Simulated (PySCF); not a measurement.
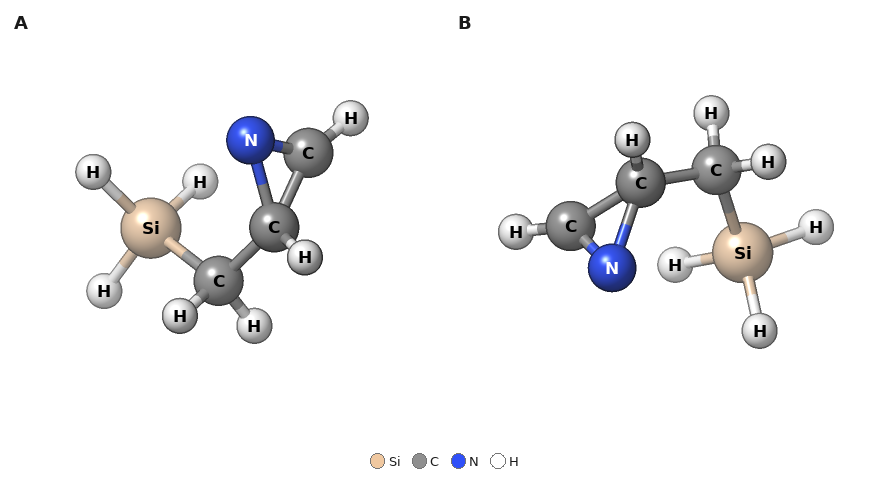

Atoms fade into the background with distance from the viewer. The geometry was computed by an optimisation with PBE0-D3(BJ)/def2-SVP. No frequency run is at hand to confirm it as a minimum.

### How are A and B related: the same structure turned, mirror images, conformers, diastereomers or constitutional isomers?

They are the same structure, C3H7NSi ([SiH3]C[C@H]1C=N1), seen from two directions: a rotation takes one into the other. The geometry is chiral (C1), so its mirror image would differ.

Timing: the PBE0-D3(BJ)/def2-SVP geometry optimisation behind this (12 atoms in its input) took 20 s of wall time on one thread of Arm Neoverse V1, with a peak memory of 0.45 GiB. The host was shared, so the time is rough.
